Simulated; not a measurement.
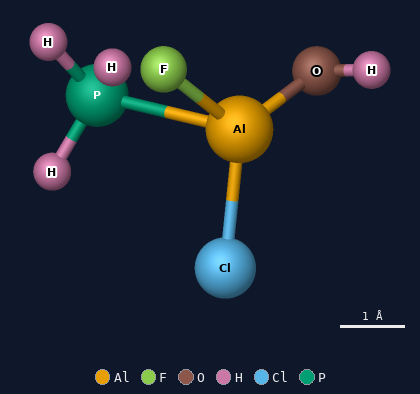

Fig. 1: The input geometry (ball-and-stick view, seen at a tilt). Sticks mark near contacts. Bond lengths as drawn: Al–Cl 2.23 Å, Al–F 2.04 Å, Al–O 1.78 Å, Al–P 2.58 Å, H–O 1.01 Å and H–P 1.42 Å.

## Geometry relaxation, with input and output: AlPH4ClOF (part 1 of 2)

AlPH4ClOF, computed with RKS BLYP/def2-SVP.

The input holds or restrains some coordinates. It belongs to a series of runs on one base structure; here: pulled along the bonds that form and break, towards end A.

**The program's output**
```
The last accepted step is kept in [file] (removed where the run ends without a failure and the disk answers)
Engine: dft, aarch64-unknown-linux-gnu
Functional definition: BLYP
  parameter beta = 0.0042
  parameter a = 0.04918
  parameter b = 0.132
  parameter c = 0.2533
  parameter d = 0.349
  exchange = b88_x(beta = beta)
  correlation = lyp_c(a = a, b = b, c = c, d = d)
1118 factors; their error is unknown
mean field evaluation 1: about -33217.2496 eV, gradient 6.8e1 eV
mean field evaluation 2: about -33131.1293 eV, gradient 1.9e2 eV
mean field evaluation 4: about -33225.2130 eV, gradient 2.2e1 eV
mean field evaluation 8: about -33226.0526 eV, gradient 1.9e-1 eV
mean field evaluation 16: about -33226.0047 eV, gradient 4.1e-4 eV
mean field -33226.00465774 eV, -1221.0331497771 hartree, gradient 8.9e-6 eV, S^2 0.000000; 0 other end points of the search recorded, 0 dependent functions left out
the calculation of the forces begins
reference -33226.00500553 eV, -1221.0331625580 hartree; 33, 33 occupied and 69, 69 virtual orbitals, 1118 factors
relax step   1: F+E_penalty+E_count = -33226.00465774 eV  Δ(F+E_penalty+E_count) = +0.000e0 eV  max|allowed force component| = 2.407e0 eV/Å  E_restraint = 27.62802415 eV  max|allowed force component, restraints' pulls added| = 3.193e1 eV/Å  Δτ_max = 0.0000 Å  (30 SCF iters, accepted)
  distance Al 0 - P 5 = 2.5800 Å
  distance H 8 - F 1 = 1.2033 Å
  distance Al 0 - F 1 = 2.0400 Å
  distance H 8 - P 5 = 1.6825 Å
these checks for a lower state are left out or cut short: starts, cluster_reference, orbital_swaps, neighbouring_geometries, increment
1118 factors; their error is unknown
mean field -33225.99342414 eV, -1221.0327369498 hartree, gradient 1.1e-5 eV, S^2 0.000000; 0 other end points of the search recorded, 0 dependent functions left out
[... from here on the field's lines of each further geometry are left out, up to the last ...]
relax step   2: F+E_penalty+E_count = -33225.99342414 eV  Δ(F+E_penalty+E_count) = +1.123e-2 eV  max|allowed force component| = 2.511e0 eV/Å  E_restraint = 11.08885078 eV  max|allowed force component, restraints' pulls added| = 2.155e1 eV/Å  Δτ_max = 0.1948 Å  (36 SCF iters, accepted)
relax step   3: F+E_penalty+E_count = -33226.31698579 eV  Δ(F+E_penalty+E_count) = -3.236e-1 eV  max|allowed force component| = 2.356e0 eV/Å  E_restraint = 2.70926201 eV  max|allowed force component, restraints' pulls added| = 8.514e0 eV/Å  Δτ_max = 0.1949 Å  (35 SCF iters, accepted)
relax step   4: F+E_penalty+E_count = -33227.15271296 eV  Δ(F+E_penalty+E_count) = -8.357e-1 eV  max|allowed force component| = 1.856e0 eV/Å  E_restraint = 0.13287706 eV  max|allowed force component, restraints' pulls added| = 2.101e0 eV/Å  Δτ_max = 0.1938 Å  (35 SCF iters, accepted)
relax step   5: F+E_penalty+E_count = -33227.96981047 eV  Δ(F+E_penalty+E_count) = -8.171e-1 eV  max|allowed force component| = 1.265e0 eV/Å  E_restraint = 0.04938422 eV  max|allowed force component, restraints' pulls added| = 1.699e0 eV/Å  Δτ_max = 0.1950 Å  (29 SCF iters, accepted)
relax step   6: F+E_penalty+E_count = -33228.43131200 eV  Δ(F+E_penalty+E_count) = -4.615e-1 eV  max|allowed force component| = 6.845e-1 eV/Å  E_restraint = 0.04080443 eV  max|allowed force component, restraints' pulls added| = 1.543e0 eV/Å  Δτ_max = 0.1950 Å  (30 SCF iters, accepted)
relax step   7: F+E_penalty+E_count = -33228.52382979 eV  Δ(F+E_penalty+E_count) = -9.252e-2 eV  max|allowed force component| = 4.986e-1 eV/Å  E_restraint = 0.00545776 eV  max|allowed force component, restraints' pulls added| = 4.986e-1 eV/Å  Δτ_max = 0.1992 Å  (34 SCF iters, accepted)
relax step   8: F+E_penalty+E_count = -33228.59978946 eV  Δ(F+E_penalty+E_count) = -7.596e-2 eV  max|allowed force component| = 4.890e-1 eV/Å  E_restraint = 0.00490440 eV  max|allowed force component, restraints' pulls added| = 1.531e-1 eV/Å  Δτ_max = 0.2000 Å  (33 SCF iters, accepted)
relax step   9: F+E_penalty+E_count = -33228.61879502 eV  Δ(F+E_penalty+E_count) = -1.901e-2 eV  max|allowed force component| = 5.021e-1 eV/Å  E_restraint = 0.00369748 eV  max|allowed force component, restraints' pulls added| = 3.775e-1 eV/Å  Δτ_max = 0.0782 Å  (29 SCF iters, accepted)
relax step  10: F+E_penalty+E_count = -33228.36174100 eV  Δ(F+E_penalty+E_count) = +2.571e-1 eV  max|allowed force component| = 4.007e0 eV/Å  E_restraint = 0.00253834 eV  max|allowed force component, restraints' pulls added| = 4.007e0 eV/Å  Δτ_max = 0.1955 Å  (30 SCF iters, rejected (line search))
relax step  11: F+E_penalty+E_count = -33228.65673178 eV  Δ(F+E_penalty+E_count) = -3.794e-2 eV  max|allowed force component| = 4.423e-1 eV/Å  E_restraint = 0.00331576 eV  max|allowed force component, restraints' pulls added| = 1.690e-1 eV/Å  Δτ_max = 0.0977 Å  (29 SCF iters, accepted)
relax step  12: F+E_penalty+E_count = -33228.67846006 eV  Δ(F+E_penalty+E_count) = -2.173e-2 eV  max|allowed force component| = 4.058e-1 eV/Å  E_restraint = 0.00361627 eV  max|allowed force component, restraints' pulls added| = 1.756e-1 eV/Å  Δτ_max = 0.1000 Å  (29 SCF iters, accepted)
relax step  13: F+E_penalty+E_count = -33228.68832591 eV  Δ(F+E_penalty+E_count) = -9.866e-3 eV  max|allowed force component| = 3.373e-1 eV/Å  E_restraint = 0.00221505 eV  max|allowed force component, restraints' pulls added| = 1.311e-1 eV/Å  Δτ_max = 0.1298 Å  (29 SCF iters, accepted)
relax step  14: F+E_penalty+E_count = -33228.68858061 eV  Δ(F+E_penalty+E_count) = -2.547e-4 eV  max|allowed force component| = 5.455e-1 eV/Å  E_restraint = 0.01090813 eV  max|allowed force component, restraints' pulls added| = 6.701e-1 eV/Å  Δτ_max = 0.1950 Å  (29 SCF iters, rejected (line search))
relax step  15: F+E_penalty+E_count = -33228.69494672 eV  Δ(F+E_penalty+E_count) = -6.621e-3 eV  max|allowed force component| = 3.885e-1 eV/Å  E_restraint = 0.00291233 eV  max|allowed force component, restraints' pulls added| = 9.972e-2 eV/Å  Δτ_max = 0.0957 Å  (26 SCF iters, accepted)
relax step  16: F+E_penalty+E_count = -33228.70192848 eV  Δ(F+E_penalty+E_count) = -6.982e-3 eV  max|allowed force component| = 3.213e-1 eV/Å  E_restraint = 0.00492445 eV  max|allowed force component, restraints' pulls added| = 2.967e-1 eV/Å  Δτ_max = 0.0994 Å  (26 SCF iters, accepted)
relax step  17: F+E_penalty+E_count = -33228.70777192 eV  Δ(F+E_penalty+E_count) = -5.843e-3 eV  max|allowed force component| = 2.798e-1 eV/Å  E_restraint = 0.00423851 eV  max|allowed force component, restraints' pulls added| = 2.400e-1 eV/Å  Δτ_max = 0.0877 Å  (26 SCF iters, accepted)
relax step  18: F+E_penalty+E_count = -33228.71484648 eV  Δ(F+E_penalty+E_count) = -7.075e-3 eV  max|allowed force component| = 3.050e-1 eV/Å  E_restraint = 0.01043677 eV  max|allowed force component, restraints' pulls added| = 3.959e-1 eV/Å  Δτ_max = 0.1711 Å  (28 SCF iters, accepted)
relax step  19: F+E_penalty+E_count = -33228.72050690 eV  Δ(F+E_penalty+E_count) = -5.660e-3 eV  max|allowed force component| = 2.658e-1 eV/Å  E_restraint = 0.00578088 eV  max|allowed force component, restraints' pulls added| = 2.314e-1 eV/Å  Δτ_max = 0.0842 Å  (26 SCF iters, accepted)
relax step  20: F+E_penalty+E_count = -33228.71771610 eV  Δ(F+E_penalty+E_count) = +2.791e-3 eV  max|allowed force component| = 2.703e-1 eV/Å  E_restraint = 0.00285319 eV  max|allowed force component, restraints' pulls added| = 8.841e-2 eV/Å  Δτ_max = 0.1950 Å  (29 SCF iters, accepted)
relax step  21: F+E_penalty+E_count = -33228.71554467 eV  Δ(F+E_penalty+E_count) = +2.171e-3 eV  max|allowed force component| = 3.427e-1 eV/Å  E_restraint = 0.00384308 eV  max|allowed force component, restraints' pulls added| = 3.279e-1 eV/Å  Δτ_max = 0.1961 Å  (29 SCF iters, rejected (line search))
the calculation of the forces begins
reference -33228.72326547 eV, -1221.1330567685 hartree; 33, 33 occupied and 69, 69 virtual orbitals, 1118 factors
relax step  22: F+E_penalty+E_count = -33228.72290950 eV  Δ(F+E_penalty+E_count) = -5.193e-3 eV  max|allowed force component| = 2.655e-1 eV/Å  E_restraint = 0.00297683 eV  max|allowed force component, restraints' pulls added| = 6.573e-2 eV/Å  Δτ_max = 0.0938 Å  (26 SCF iters, accepted)
```

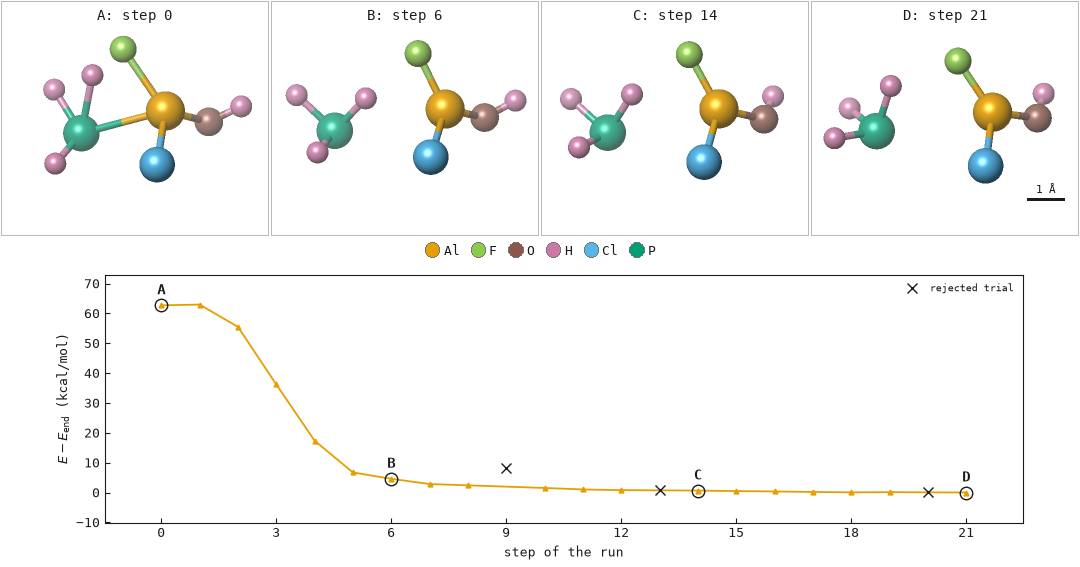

Fig. 2: Frames of the restrained relaxation (ball-and-stick view, seen at a tilt) above the curves, on which the letters mark them (the first geometry is step 0 here and step 1 in the log).

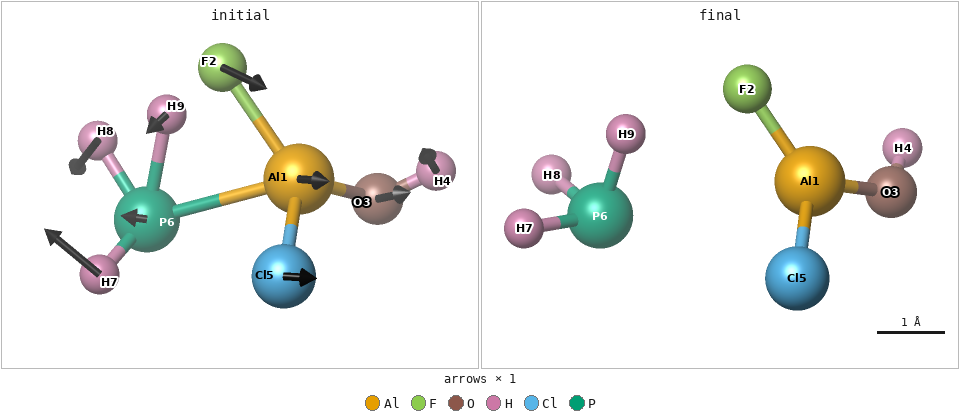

Fig. 3: Before (left) and after (right) the restrained relaxation, at one scale (ball-and-stick view, seen at a tilt). The black arrows give the displacements, at true length. The largest move after the best rigid fit is that of H7, 1.09 Å. Largest moves by element: H 1.09 Å, F 0.88 Å, O 0.67 Å, Al 0.56 Å, Cl 0.53 Å, P 0.41 Å. Among the contacts that change: Al1–P6 2.580 → 3.477 Å, Al1–F2 2.040 → 1.687 Å, P6–H9 1.683 → 1.429 Å, Al1–Cl5 2.230 → 2.100 Å. Bonds break: Al1–P6 (2.58 → 3.48 Å). Among the angles that change: H8–P6–H9 49.9° → 95.1°, H7–P6–H9 117.1° → 94.6°, H7–P6–H8 109.4° → 94.8°. After 21 geometry steps the energy has fallen by 62.7 kcal/mol. The largest force component goes from 2.4 to 0.27 eV/Å. The line search rejected the trial steps at points 9, 13, 20 (counted from 0) and went back. (Atoms are counted from 1 in the order of the input.)

```
  distance Al 0 - P 5 = 3.4766 Å
  distance H 8 - F 1 = 2.1297 Å
  distance Al 0 - F 1 = 1.6870 Å
  distance H 8 - P 5 = 1.4291 Å
1118 factors; their error is unknown
mean field -33228.72290950 eV, -1221.1330436867 hartree, gradient 6.0e-5 eV, S^2 0.000000; 1 other end points of the search recorded, 0 dependent functions left out
the calculation of the forces begins
reference -33228.72326547 eV, -1221.1330567685 hartree; 33, 33 occupied and 69, 69 virtual orbitals, 1118 factors
Total energy: -33228.72326547 eV, -1221.1330567685 hartree
Atom 0 at    -0.052066    -0.470720    -0.302961 Å, force    -0.053533     0.042075     0.118146 eV/Å
Atom 1 at    -0.168557    -0.560207     1.377622 Å, force     0.054591    -0.265513    -0.183291 eV/Å
Atom 2 at     1.445480    -0.607167    -1.104790 Å, force     0.001130     0.019122     0.008078 eV/Å
Atom 3 at     2.296530    -0.679956    -0.640807 Å, force    -0.011142     0.003031    -0.000666 eV/Å
Atom 4 at    -1.822824    -0.425977    -1.431845 Å, force     0.032687    -0.003871     0.018221 eV/Å
Atom 5 at    -0.489597     2.683137     1.092953 Å, force    -0.024135     0.139011    -0.124695 eV/Å
Atom 6 at    -1.775105     3.121129     1.567027 Å, force     0.037104    -0.005681    -0.028219 eV/Å
Atom 7 at     0.261044     3.461135     2.041501 Å, force    -0.003489    -0.019656    -0.010114 eV/Å
Atom 8 at    -0.480407     1.487025     1.874999 Å, force    -0.033213     0.091481     0.202540 eV/Å
Dipole moment:     0.319723     0.117515     0.290686 e Å
```

**Trajectory as extended XYZ (Å, eV, eV/Å), 22 frames, from step=1 to step=22**
```
9
Properties=species:S:1:pos:R:3:forces:R:3 step=1 energy=-33226.00466
Al    0.0000    0.0000    0.0000   -0.5196   2.4066   0.4186
F     0.0000    0.0000    2.0400    0.3765  -1.2303  -1.0413
O     1.5415    0.0000   -0.8900   -0.7132  -2.0721   0.8014
H     1.8414   -0.9519   -1.0449   -0.1007   1.3056  -0.0203
Cl   -1.9312    0.0000   -1.1150    0.9813  -0.6773   0.6092
P    -0.3227    2.4270    0.8135    1.5981   1.0082  -1.9895
H    -1.6424    2.8563    0.5127   -0.5360  -0.3940   0.8195
H    -0.1141    2.4883    2.2168   -0.1750   0.6868   0.6544
H    -0.1580    1.1887    1.9406   -0.9113  -1.0335  -0.2520
9
Properties=species:S:1:pos:R:3:forces:R:3 step=2 energy=-33225.99342
Al    0.0116   -0.1836    0.0207   -0.5613   2.5114   1.3759
F     0.0226   -0.1489    1.9474    0.1030  -1.2743  -2.2411
O     1.5304   -0.0227   -0.8771   -0.8675  -1.5141   0.7402
H     1.8499   -0.9457   -1.0509    0.2495   0.6180  -0.1698
Cl   -1.9146   -0.0147   -1.1047    1.1466  -0.6398   0.7975
P    -0.3135    2.6081    0.8848    2.0425  -0.1564  -2.1529
H    -1.6596    2.8564    0.5273   -0.8293  -0.3675   1.0387
H    -0.1157    2.5052    2.2519   -0.3655   1.3006   1.9669
H    -0.1965    1.3544    1.8743   -0.9181  -0.4778  -1.3555
9
Properties=species:S:1:pos:R:3:forces:R:3 step=3 energy=-33226.31699
Al    0.0196   -0.3051    0.0517   -0.5334   2.2419   0.7523
F     0.0451   -0.3160    1.8497   -0.0625  -0.9216  -1.9339
O     1.5139   -0.0416   -0.8649   -1.0140  -1.1414   0.7734
H     1.8561   -0.9418   -1.0542    0.4551   0.2083  -0.2673
Cl   -1.8937   -0.0244   -1.0889    1.1937  -0.6371   0.8796
P    -0.2945    2.7280    0.9209    1.6344   0.0613  -2.1960
H    -1.6705    2.8486    0.5469   -0.4929  -0.3129   1.1167
H    -0.1249    2.5350    2.2864   -0.5651   1.7596   2.3561
H    -0.2366    1.5257    1.8261   -0.6153  -1.2582  -1.4809
9
Properties=species:S:1:pos:R:3:forces:R:3 step=4 energy=-33227.15271
Al    0.0107   -0.4049    0.0445   -0.2714   1.8556  -0.8597
F     0.0462   -0.4653    1.7261   -0.1252  -0.7041   0.0154
O     1.4926   -0.0870   -0.8478   -0.8336  -0.9321   0.5550
H     1.8838   -0.9551   -1.0674    0.4652   0.1116  -0.2471
Cl   -1.8543   -0.0686   -1.0519    0.7763  -0.5329   0.6177
P    -0.2429    2.8600    0.9510    0.5124  -0.2787  -0.5637
H    -1.6658    2.8372    0.6291    0.1723   0.0023   0.8377
H    -0.1865    2.6781    2.3743   -0.6547   1.7820   1.0824
H    -0.2693    1.6141    1.7157   -0.0413  -1.3039  -1.4377
9
Properties=species:S:1:pos:R:3:forces:R:3 step=5 energy=-33227.96981
Al    0.0001   -0.3936    0.0205    0.1170   1.1783  -0.1846
F     0.0286   -0.5488    1.7012   -0.1267  -0.5174  -0.1872
O     1.4898   -0.1249   -0.8412   -0.5852  -0.6910   0.3277
H     1.9090   -0.9733   -1.0813    0.3394   0.1381  -0.1512
Cl   -1.8355   -0.1126   -1.0280    0.2489  -0.3119   0.2580
P    -0.2174    2.9070    0.9868   -0.0256  -0.7410   0.6343
H    -1.6508    2.8508    0.7123    0.2699   0.1253   0.4796
H    -0.2568    2.8455    2.4455   -0.4108   1.2651   0.0190
H    -0.2526    1.5584    1.5579    0.1731  -0.4455  -1.1955
```

A run of the BLYP/def2-SVP relaxation behind this (9 atoms in its input) took 47 s (wall time) on 2 threads of Arm Neoverse V2, with a peak memory of 0.17 GiB. Launch command: `dft run input.yaml --threads 2 --pin off --max-ram 3072MiB --backend cpu --events-out ev --progress --plain --runs-dir out`. The host was shared with other jobs. The program was a development build.
